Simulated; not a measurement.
## Geometry relaxation, with input and output: CH₇BSi (part 1 of 2)

The run: geometry relaxation of CH₇BSi, SMILES CB[SiH3]. Method and program: HF/6-31G*, RHF.

The geometry comes from this level: PBE0-D4/def2-TZVP. Figures and captions count atoms from 1; the log counts them from 0 in places.

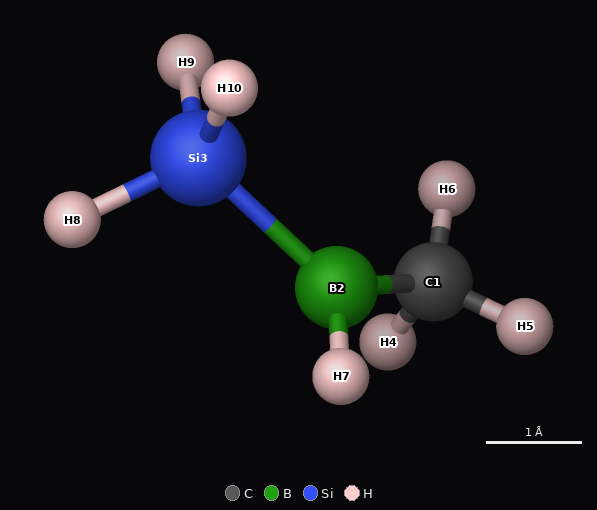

Figure 1. The structure as given in the input (ball-and-stick view, seen at a tilt; atoms are numbered from 1 in the order of the input). Bond lengths as drawn: B–C 1.55 Å, B–H 1.20 Å, B–Si 2.02 Å, C–H 1.09 to 1.11 Å and H–Si 1.49 Å.

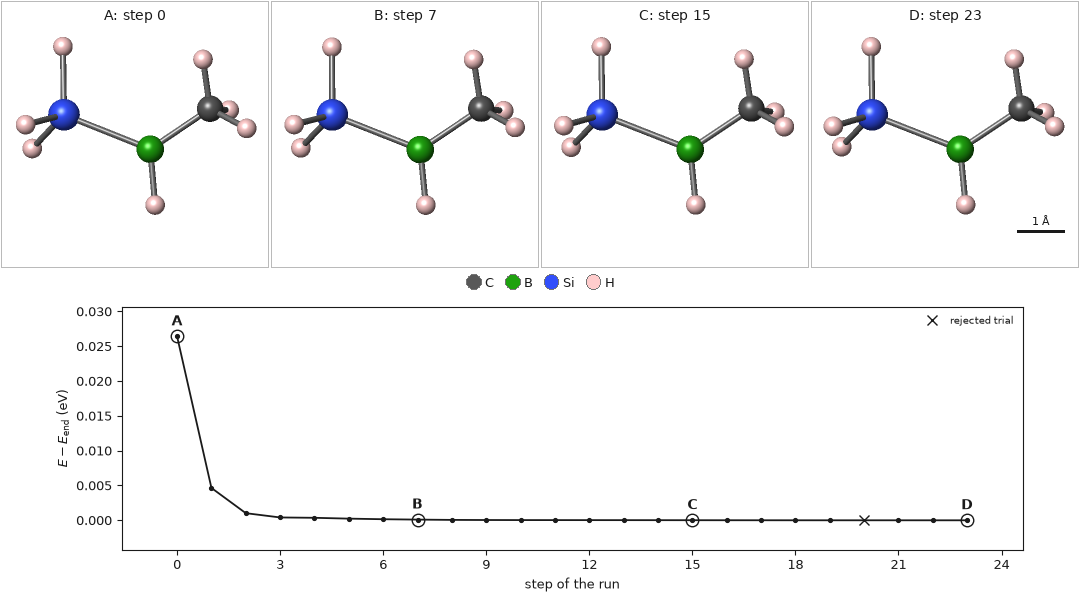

Figure 2. Frames of the relaxation (ball-and-stick view, seen on its broad side) above the curves, on which the letters mark them (the first geometry is step 0 here and step 1 in the log).

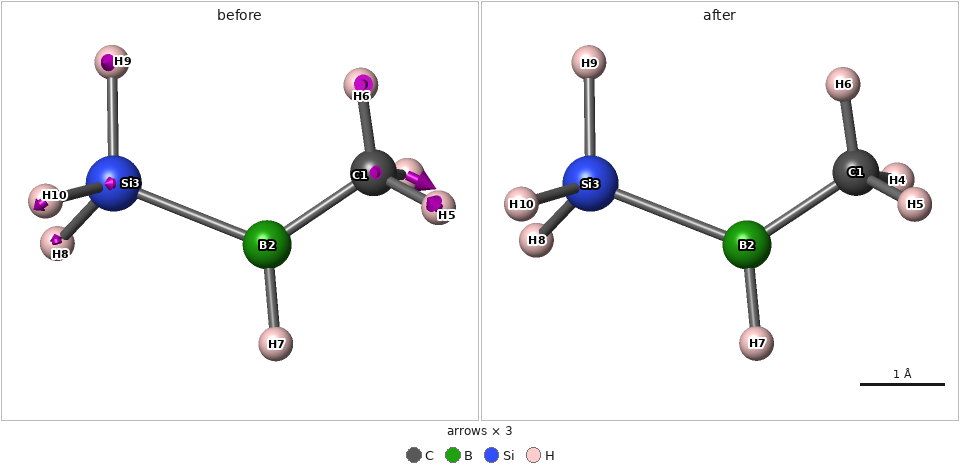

Figure 3. Before (left) and after (right) the relaxation, at one scale (ball-and-stick view, seen on its broad side). The pink arrows give the displacements, magnified 3 times. H4 moves most after the best rigid fit: 0.13 Å. By element the largest moves are H 0.13 Å, C 0.05 Å, Si 0.04 Å, B 0.01 Å. Among the contacts that change: B2–Si3 2.018 → 2.047 Å, C1–B2 1.550 → 1.577 Å, C1–H4 1.106 → 1.095 Å, Si3–H10 1.494 → 1.483 Å. Among the angles that change: B2–C1–H4 102.7° → 106.2°, B2–C1–H5 114.9° → 112.7°. Over 23 geometry steps the energy falls by 0.026 eV. Largest force component: 0.79 eV/Å at the start, 0.0019 eV/Å at the end. The line search rejected the trial step at point 20 (counted from 0) and went back. (Atoms are counted from 1 in the order of the input.)

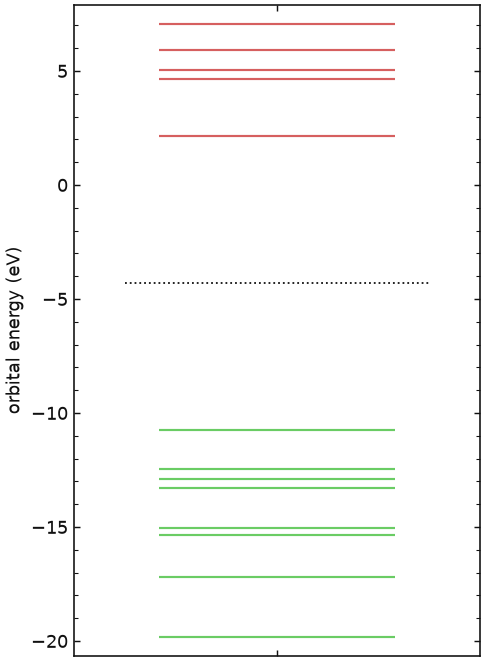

Figure 4. Orbital energies near the frontier; the dotted line parts filled from empty levels, and levels within 0.02 eV of each other stand side by side. Highest filled −10.76 eV, lowest empty 2.13 eV, 12.89 eV apart.

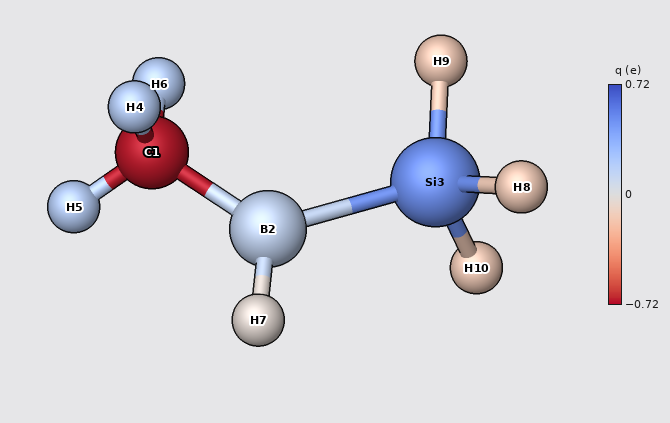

Figure 5. Mulliken charges, as the colour of each atom (ball-and-stick view, seen at an oblique angle; atoms are numbered from 1 in the order of the input; Mulliken charges depend strongly on the basis). By element: C −0.69, B +0.13, Si +0.48 and H −0.14 to +0.18 e.

These pictures come from the run below.

### Input file
```yaml
crystal:
  periodic: [false, false, false]
  atoms:
    - {symbol: C, position_ang: [-1.087900, 0.975000, -0.576900]}
    - {symbol: B, position_ang: [0.112000, 0.000300, -0.689900]}
    - {symbol: Si, position_ang: [1.014100, -0.883100, 0.884800]}
    - {symbol: H, position_ang: [-1.958400, 0.307500, -0.716200]}
    - {symbol: H, position_ang: [-1.157900, 1.712200, -1.380000]}
    - {symbol: H, position_ang: [-1.228600, 1.454100, 0.393400]}
    - {symbol: H, position_ang: [0.516800, -0.288200, -1.783700]}
    - {symbol: H, position_ang: [1.154200, -2.354100, 0.685500]}
    - {symbol: H, position_ang: [0.324900, -0.654200, 2.186700]}
    - {symbol: H, position_ang: [2.393700, -0.320800, 0.999300]}
basis:
  gaussian: {orbitals: "6-31G*"}
magnetization: {spin_polarized: false, initial_magnetization: 0}
hamiltonian: {xc: hf}
relax: {f_tol: 0.002}
output: {orbitals: {seedname: orbitals}}
```

Launched with:
```bash
dft run input.yaml --threads 1 --pin off --max-ram 3480MiB --events-out events.jsonl --progress --plain --runs-dir runs
```

### What the program printed
```
The last accepted step is kept in runs//last_step.txt (removed where the run ends without a failure and the disk answers)
Functional definition: HF
  name "HF"
  exchange = exact_x
  correlation = 0
743 factors; integrals over basis functions are off by at most 7.6e-4 eV
mean field evaluation 1: about -9672.3462 eV, gradient 2.1e1 eV
mean field evaluation 2: about -9672.3511 eV, gradient 2.1e1 eV
mean field evaluation 4: about -9673.9583 eV, gradient 2.3e0 eV
mean field evaluation 8: about -9673.9823 eV, gradient 4.4e-4 eV
mean field -9673.98232004 eV, -355.5122930009 hartree, gradient 1.5e-5 eV, S^2 0.000000; 0 other end points of the search recorded, 0 dependent functions left out
the calculation of the forces begins
reference -9673.98232004 eV, -355.5122930009 hartree; 16, 16 occupied and 47, 47 virtual orbitals, 743 factors
relax step   1: F+E_penalty+E_count = -9673.98232004 eV  Δ(F+E_penalty+E_count) = +0.000e0 eV  max|allowed force component| = 7.917e-1 eV/Å  Δτ_max = 0.0000 Å  (28 SCF iters, accepted)
these checks for a lower state are left out or cut short: starts, cluster_reference, orbital_swaps, neighbouring_geometries, increment
743 factors; integrals over basis functions are off by at most 7.5e-4 eV
mean field evaluation 16: about -9674.0041 eV, gradient 5.5e-5 eV
mean field -9674.00408794 eV, -355.5130929564 hartree, gradient 5.5e-5 eV, S^2 0.000000; 0 other end points of the search recorded, 0 dependent functions left out
[... from here on the field's lines of each further geometry are left out, up to the last ...]
relax step   2: F+E_penalty+E_count = -9674.00408794 eV  Δ(F+E_penalty+E_count) = -2.177e-2 eV  max|allowed force component| = 3.495e-1 eV/Å  Δτ_max = 0.0325 Å  (24 SCF iters, accepted)
relax step   3: F+E_penalty+E_count = -9674.00771114 eV  Δ(F+E_penalty+E_count) = -3.623e-3 eV  max|allowed force component| = 8.607e-2 eV/Å  Δτ_max = 0.0219 Å  (24 SCF iters, accepted)
relax step   4: F+E_penalty+E_count = -9674.00832730 eV  Δ(F+E_penalty+E_count) = -6.162e-4 eV  max|allowed force component| = 2.529e-2 eV/Å  Δτ_max = 0.0098 Å  (24 SCF iters, accepted)
relax step   5: F+E_penalty+E_count = -9674.00837579 eV  Δ(F+E_penalty+E_count) = -4.849e-5 eV  max|allowed force component| = 3.805e-2 eV/Å  Δτ_max = 0.0084 Å  (22 SCF iters, accepted)
relax step   6: F+E_penalty+E_count = -9674.00849567 eV  Δ(F+E_penalty+E_count) = -1.199e-4 eV  max|allowed force component| = 1.662e-2 eV/Å  Δτ_max = 0.0069 Å  (24 SCF iters, accepted)
relax step   7: F+E_penalty+E_count = -9674.00858143 eV  Δ(F+E_penalty+E_count) = -8.576e-5 eV  max|allowed force component| = 1.368e-2 eV/Å  Δτ_max = 0.0165 Å  (23 SCF iters, accepted)
relax step   8: F+E_penalty+E_count = -9674.00863482 eV  Δ(F+E_penalty+E_count) = -5.339e-5 eV  max|allowed force component| = 1.135e-2 eV/Å  Δτ_max = 0.0143 Å  (23 SCF iters, accepted)
relax step   9: F+E_penalty+E_count = -9674.00867795 eV  Δ(F+E_penalty+E_count) = -4.313e-5 eV  max|allowed force component| = 1.317e-2 eV/Å  Δτ_max = 0.0157 Å  (22 SCF iters, accepted)
relax step  10: F+E_penalty+E_count = -9674.00869496 eV  Δ(F+E_penalty+E_count) = -1.700e-5 eV  max|allowed force component| = 8.683e-3 eV/Å  Δτ_max = 0.0083 Å  (23 SCF iters, accepted)
relax step  11: F+E_penalty+E_count = -9674.00870281 eV  Δ(F+E_penalty+E_count) = -7.851e-6 eV  max|allowed force component| = 3.859e-3 eV/Å  Δτ_max = 0.0057 Å  (24 SCF iters, accepted)
relax step  12: F+E_penalty+E_count = -9674.00870730 eV  Δ(F+E_penalty+E_count) = -4.486e-6 eV  max|allowed force component| = 3.256e-3 eV/Å  Δτ_max = 0.0030 Å  (18 SCF iters, accepted)
relax step  13: F+E_penalty+E_count = -9674.00870983 eV  Δ(F+E_penalty+E_count) = -2.533e-6 eV  max|allowed force component| = 5.436e-3 eV/Å  Δτ_max = 0.0025 Å  (18 SCF iters, accepted)
relax step  14: F+E_penalty+E_count = -9674.00871252 eV  Δ(F+E_penalty+E_count) = -2.689e-6 eV  max|allowed force component| = 8.097e-3 eV/Å  Δτ_max = 0.0037 Å  (24 SCF iters, accepted)
relax step  15: F+E_penalty+E_count = -9674.00871723 eV  Δ(F+E_penalty+E_count) = -4.715e-6 eV  max|allowed force component| = 5.340e-3 eV/Å  Δτ_max = 0.0025 Å  (17 SCF iters, accepted)
relax step  16: F+E_penalty+E_count = -9674.00872214 eV  Δ(F+E_penalty+E_count) = -4.908e-6 eV  max|allowed force component| = 4.515e-3 eV/Å  Δτ_max = 0.0053 Å  (23 SCF iters, accepted)
relax step  17: F+E_penalty+E_count = -9674.00872600 eV  Δ(F+E_penalty+E_count) = -3.865e-6 eV  max|allowed force component| = 4.156e-3 eV/Å  Δτ_max = 0.0069 Å  (23 SCF iters, accepted)
relax step  18: F+E_penalty+E_count = -9674.00872876 eV  Δ(F+E_penalty+E_count) = -2.754e-6 eV  max|allowed force component| = 3.963e-3 eV/Å  Δτ_max = 0.0051 Å  (23 SCF iters, accepted)
relax step  19: F+E_penalty+E_count = -9674.00873160 eV  Δ(F+E_penalty+E_count) = -2.838e-6 eV  max|allowed force component| = 2.578e-3 eV/Å  Δτ_max = 0.0057 Å  (24 SCF iters, accepted)
relax step  20: F+E_penalty+E_count = -9674.00873291 eV  Δ(F+E_penalty+E_count) = -1.310e-6 eV  max|allowed force component| = 1.678e-3 eV/Å  Δτ_max = 0.0029 Å  (18 SCF iters, accepted)
relax step  21: F+E_penalty+E_count = -9674.00873236 eV  Δ(F+E_penalty+E_count) = +5.498e-7 eV  max|allowed force component| = 6.217e-3 eV/Å  Δτ_max = 0.0046 Å  (18 SCF iters, rejected (line search))
relax step  22: F+E_penalty+E_count = -9674.00873396 eV  Δ(F+E_penalty+E_count) = -1.048e-6 eV  max|allowed force component| = 2.314e-3 eV/Å  Δτ_max = 0.0023 Å  (18 SCF iters, accepted)
relax step  23: F+E_penalty+E_count = -9674.00873512 eV  Δ(F+E_penalty+E_count) = -1.167e-6 eV  max|allowed force component| = 2.094e-3 eV/Å  Δτ_max = 0.0026 Å  (17 SCF iters, accepted)
the calculation of the forces begins
reference -9674.00873542 eV, -355.5132637479 hartree; 16, 16 occupied and 47, 47 virtual orbitals, 743 factors
relax step  24: F+E_penalty+E_count = -9674.00873542 eV  Δ(F+E_penalty+E_count) = -2.920e-7 eV  max|allowed force component| = 1.869e-3 eV/Å  Δτ_max = 0.0008 Å  (16 SCF iters, accepted)
743 factors; integrals over basis functions are off by at most 7.6e-4 eV
mean field evaluation 128: about -9674.0087 eV, gradient 4.5e-4 eV
mean field -9674.00873542 eV, -355.5132637479 hartree, gradient 1.6e-5 eV, S^2 0.000000; 1 other end points of the search recorded, 0 dependent functions left out
the calculation of the forces begins
reference -9674.00873542 eV, -355.5132637479 hartree; 16, 16 occupied and 47, 47 virtual orbitals, 743 factors
Total energy: -9674.00873542 eV, -355.5132637479 hartree
Atom 0 at    -1.131239     0.960339    -0.584395 Å, force    -0.000979     0.001328    -0.001211 eV/Å
Atom 1 at     0.105985    -0.011981    -0.689421 Å, force     0.001721    -0.000617    -0.001869 eV/Å
Atom 2 at     1.055391    -0.884026     0.900595 Å, force     0.000175    -0.000511     0.000990 eV/Å
Atom 3 at    -2.013720     0.358484    -0.823283 Å, force    -0.000266    -0.000286    -0.000003 eV/Å
Atom 4 at    -1.106239     1.753740    -1.326947 Å, force    -0.000222    -0.000280     0.000612 eV/Å
Atom 5 at    -1.301285     1.394523     0.395054 Å, force    -0.000154     0.000467     0.000682 eV/Å
Atom 6 at     0.502375    -0.288346    -1.782816 Å, force    -0.000441     0.000060     0.000902 eV/Å
Atom 7 at     1.143755    -2.352583     0.725014 Å, force     0.000054    -0.000312    -0.000023 eV/Å
Atom 8 at     0.388021    -0.621122     2.196491 Å, force    -0.000021     0.000029    -0.000009 eV/Å
Atom 9 at     2.439855    -0.360327     0.992709 Å, force     0.000135     0.000121    -0.000071 eV/Å
Dipole moment:    -0.154703     0.108274    -0.113547 e Å
```

### Trajectory as extended XYZ (Å, eV, eV/Å), 24 frames, from step=1 to step=24
```
10
Properties=species:S:1:pos:R:3:forces:R:3 step=1 energy=-9673.98232
C    -1.0879    0.9750   -0.5769   -0.7917   0.3032  -0.0547
B     0.1120    0.0003   -0.6899    0.3890  -0.2053  -0.4040
Si    1.0141   -0.8831    0.8848    0.3728  -0.2600   0.4084
H    -1.9584    0.3075   -0.7162    0.1490   0.1945   0.0501
H    -1.1579    1.7122   -1.3800    0.0453  -0.1092   0.2395
H    -1.2286    1.4541    0.3934    0.0508  -0.0396  -0.2480
H     0.5168   -0.2882   -1.7837   -0.0719   0.0472   0.1197
H     1.1542   -2.3541    0.6855   -0.0392   0.1797   0.0441
H     0.3249   -0.6542    2.1867    0.0722  -0.0355  -0.1705
H     2.3937   -0.3208    0.9993   -0.1762  -0.0750   0.0155
10
Properties=species:S:1:pos:R:3:forces:R:3 step=2 energy=-9674.00409
C    -1.1078    0.9782   -0.5870   -0.3495   0.0513   0.0373
B     0.1112    0.0011   -0.6899    0.2027  -0.1067  -0.1746
Si    1.0388   -0.8937    0.8914    0.0654  -0.0247   0.1594
H    -1.9836    0.3265   -0.7239    0.0660   0.0990   0.0160
H    -1.1627    1.7178   -1.3817    0.0465  -0.0375   0.0314
H    -1.2420    1.4684    0.3729    0.0253  -0.0127  -0.0355
H     0.5095   -0.2842   -1.7821   -0.0175   0.0150   0.0259
H     1.1667   -2.3590    0.6997   -0.0059   0.0438  -0.0241
H     0.3426   -0.6702    2.1815    0.0123  -0.0018  -0.0237
H     2.4102   -0.3362    1.0221   -0.0454  -0.0258  -0.0121
10
Properties=species:S:1:pos:R:3:forces:R:3 step=3 energy=-9674.00771
C    -1.1163    0.9712   -0.5868   -0.0339  -0.0496  -0.0119
B     0.1142   -0.0080   -0.7003    0.0034   0.0316   0.0704
Si    1.0429   -0.8895    0.9006   -0.0083   0.0115  -0.0861
H    -2.0004    0.3394   -0.7296   -0.0020   0.0246  -0.0047
H    -1.1521    1.7189   -1.3725    0.0051   0.0133  -0.0344
H    -1.2391    1.4586    0.3741    0.0147  -0.0042   0.0301
H     0.5091   -0.2871   -1.7931    0.0067  -0.0094   0.0077
H     1.1667   -2.3500    0.6946    0.0066  -0.0339   0.0180
H     0.3452   -0.6670    2.1874   -0.0131   0.0088  -0.0005
H     2.4125   -0.3378    1.0287    0.0207   0.0073   0.0113
10
Properties=species:S:1:pos:R:3:forces:R:3 step=4 energy=-9674.00833
C    -1.1204    0.9710   -0.5872    0.0134  -0.0253   0.0062
B     0.1129   -0.0067   -0.6967   -0.0089  -0.0064   0.0156
Si    1.0465   -0.8913    0.8975   -0.0160   0.0201  -0.0193
H    -2.0068    0.3448   -0.7345   -0.0017   0.0069  -0.0039
H    -1.1489    1.7203   -1.3726    0.0033   0.0039  -0.0085
H    -1.2423    1.4569    0.3752    0.0010   0.0000   0.0084
H     0.5093   -0.2886   -1.7881    0.0021   0.0055  -0.0108
H     1.1711   -2.3537    0.6987   -0.0009  -0.0077   0.0005
H     0.3452   -0.6646    2.1818   -0.0012  -0.0009   0.0106
H     2.4164   -0.3394    1.0290    0.0089   0.0039   0.0011
```

Run time: the run behind this (10 atoms in its input) needed 23 s of wall time on one thread of Arm Neoverse V2. The host was shared, so the time is rough. The program was a development build.
